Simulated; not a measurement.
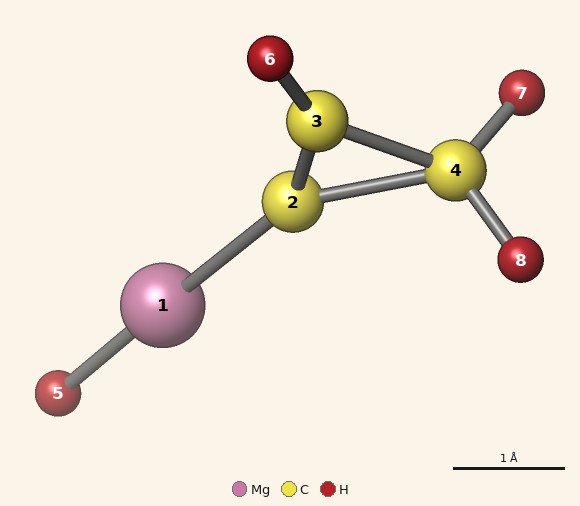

Orthographic view. Distant atoms are faded towards the background colour. Computed geometry: PBE0-D4/def2-TZVP optimisation. No frequency run is at hand to confirm it as a minimum.

Give the geometry as a Z-matrix, atoms in numerical order, with these reference atoms: 2 to 1; 3 to 2, 1; 4 to 3, 2, 1; 5 to 1, 4, 3; 6 to 3, 2, 4; 7 to 4, 3, 6; 8 to 4, 7, 3.

```
Mg 
C    1   2.038
C    2   1.304   1   154.5
C    3   1.467   2    67.9   1   180.0
H    1   1.699   4   163.3   3   180.0
H    3   1.079   2   147.1   4   180.0
H    4   1.091   3   120.3   6   -75.4
H    4   1.091   7   113.4   3  -152.7
```

Run time: the PBE0-D4/def2-TZVP run behind this (8 atoms in its input) took 14 s of wall time on 2 threads of Arm Neoverse V2. The host was shared with other jobs. The program was a development build.
